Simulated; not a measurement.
## Geometry relaxation, with input and output: Bi2Cl

System: Bi2Cl (I4/mmm, 3 atoms in the cell).
Method: DFT, gga, plane waves, PAW.

The structure was built on a prototype by a generator; it need not be a known phase.

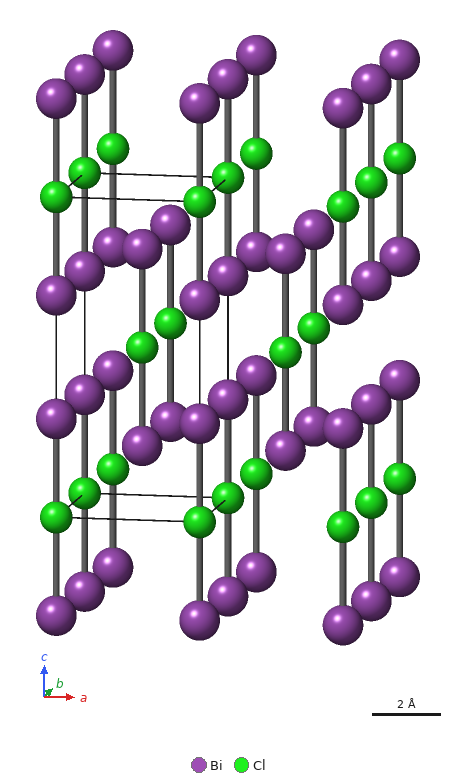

Fig. 1: The input geometry (ball-and-stick view of the cell 2 times as large as that of the calculation, set on its symmetry axes, repeated 2 × 2 × 1, seen slightly off an axis).

Input file
```yaml
crystal:
  lattice:
    - [-2.1747402844, 2.1747402844, 4.8361556751]
    - [2.1747402844, -2.1747402844, 4.8361556751]
    - [2.1747402844, 2.1747402844, -4.8361556751]
  atoms:
    - { symbol: Bi, position: [0.6930177525, 0.6930177525, 0.0] }
    - { symbol: Bi, position: [0.3069822475, 0.3069822475, 0.0] }
    - { symbol: Cl, position: [0.0, 0.0, 0.0] }
basis:
  ecutwfc: 420
kpoints:
  mp_grid: { grid: [16, 16, 16] }
hamiltonian:
  xc: gga
scf:
  occupations: { method: gaussian, width: 0.1 }
  max_iter: 50
output:
  forces: true
  eigenvalues: true
  stress: true
relax:
  adjacent_minimum: "off"
  f_tol: 0.01
  max_steps: 80
  cell: { stress_tol: 0.05 }
```

Machine: 1 thread of Intel Xeon (Granite Rapids), 192 GiB of memory available, shared host.

Launch command:
```bash
dft run input.yaml --threads 1 --pin off --max-ram 2560MiB --backend cpu --events-out ev --progress --plain --runs-dir out
```

The program's output
```
Error: YAML parse error: error: line 15 column 7: hamiltonian.xc: unknown variant `gga`, expected one of `lda`, `lda-pw`, `pw92`, `pbe`, `pbesol`, `rpbe`, `revpbe`, `blyp`, `pbe0`, `revpbe0`, `b3lyp`, `b3lyp5`, `hse06`, `wpbeh`, `hiss`, `lc_wpbe`, `cam_b3lyp`, `hf`, `r2scan`, `r2scanh`, `r2scan0`, `r2scan50`
  --> <input>:15:7
   |
13 |   mp_grid: { grid: [16, 16, 16] }
14 | hamiltonian:
15 |   xc: gga
   |       ^ hamiltonian.xc: unknown variant `gga`, expected one of `lda`, `lda-pw`, `pw92`, `pbe`, `pbesol`, `rpbe`, `revpbe`, `blyp`, `pbe0`, `revpbe0`, `b3lyp`, `b3lyp5`, `hse06`, `wpbeh`, `hiss`, `lc_wpbe`, `cam_b3lyp`, `hf`, `r2scan`, `r2scanh`, `r2scan0`, `r2scan50`
16 | scf:
17 |   occupations: { method: gaussian, width: 0.1 }
   |
```

Outcome

```json
{"quantity": "outcome", "value": "refused by the program"}
{"quantity": "space group (tolerance 0.01 Å)", "value": "I4/mmm (139)"}
```

The input was spoiled on purpose: an unknown functional (`hamiltonian.xc`). The program refused the input: “YAML parse error: error: line 15 column 7: hamiltonian.xc: unknown variant `gga`, expected one of `lda`, `lda-pw`, `pw92`, `pbe`, `pbesol`, `rpbe`, `revpbe`, `blyp`, `pbe0`, `revpbe0`, `b3lyp`, `b3lyp5`, `hse06`, `wpbeh`, `hiss`, `lc_wpbe`, `cam_b3lyp`, `hf`, `r2scan`, `r2scanh`, `r2scan0`, `r2scan50` --> …”

Time and hardware: the run behind this (3 atoms in its input) lasted 0.02 s of wall time on one thread of Intel Xeon 6975P-C (Granite Rapids). The machine was shared with other jobs. The program was a development build.
